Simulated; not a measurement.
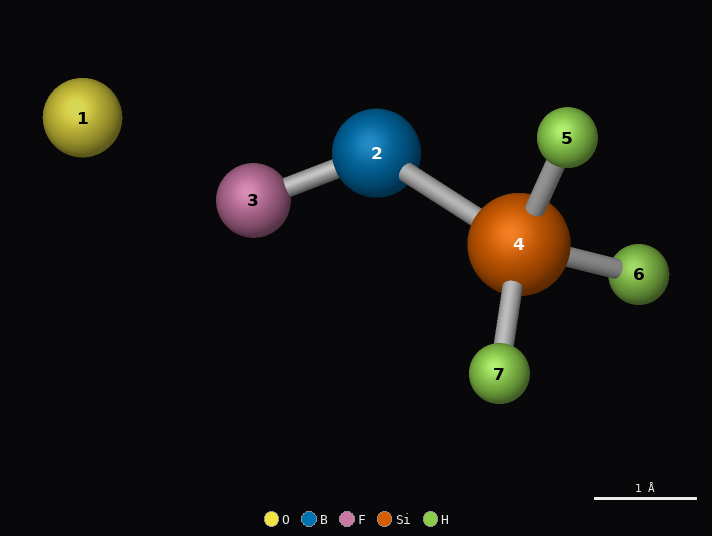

Atoms carry their numbers in the input. Charge −1, singlet. The geometry was computed by an optimisation with PBE-D4/def2-SVPD. No frequency run is at hand to confirm it as a minimum.

Question: Describe the coordination of atom 2.

Answer: B2 has 2 neighbours (F3 at 1.31, Si4 at 2.04 Å); the arrangement is bent.

Run time: the run behind this (7 atoms in its input) took 36 s on 2 threads of Arm Neoverse V2. The host was shared with other jobs. The program was a development build.
